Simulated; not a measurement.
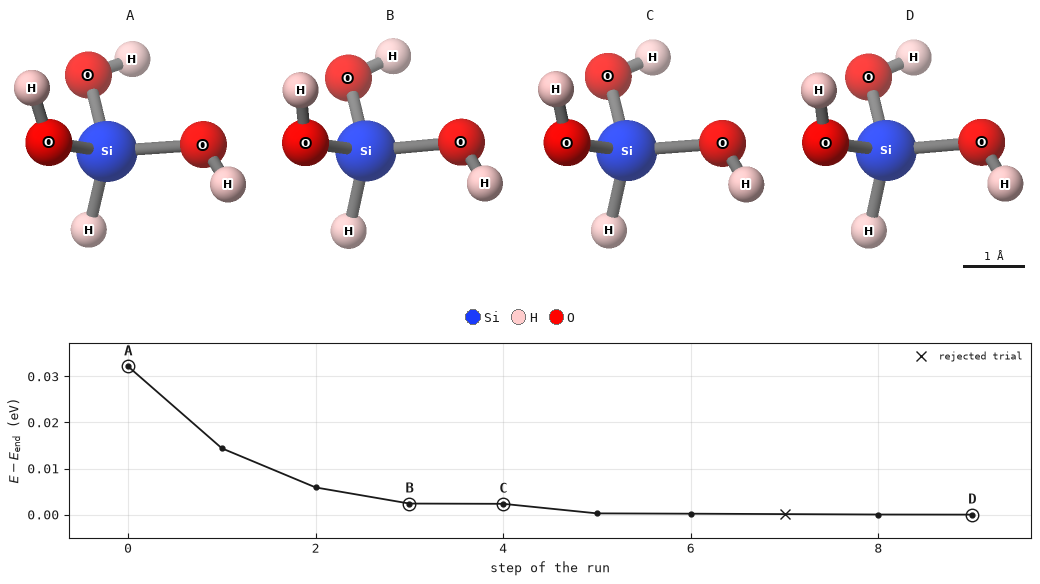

Frames of a relaxation of SiH4O3, marked on the history of the run. A ball-and-stick model, seen from a free direction.

It is one of the separated reactants of a reaction.

These are results of RKS PBE0-D4/def2-TZVP, not measurements. Settings: force threshold 0.005 eV/Å; at most 200 steps.

### Describe the path.

The largest move after the best rigid fit is that of an H atom, 0.17 Å. By element the largest moves are H 0.17 Å, O 0.08 Å, Si 0.05 Å. Near-neighbour distances that change, for instance: O–Si 1.655 → 1.633 Å, H–O 0.975 → 0.959 Å, O–Si 1.617 → 1.630 Å. Among the angles between lasting bonds that change: H–Si–O 107.3° → 104.5°, Si–O–H 115.5° → 117.5°. After 8 accepted moves (9 points after the start) the energy has fallen by 0.032 eV. Largest force component: 0.83 eV/Å at the start, 0.0015 eV/Å at the end. The line search rejected the trial step at point 7 of the run. From step 0 to 3: an H atom moves most (0.18 Å), energy −0.030 eV. From step 3 to 4: an H atom moves most (0.09 Å), energy 0.000 eV. From step 4 to 9: an H atom moves most (0.08 Å), energy −0.002 eV.

Timing: the PBE0-D4/def2-TZVP relaxation behind this (8 atoms in its input) took 9 s of wall time on 8 threads of Intel Xeon Platinum 8488C. Command: `dft run in.yaml --threads 8 --pin off --events-out ev --progress --plain --max-ram 19148MiB`. The host was shared with other jobs. The program was a development build.
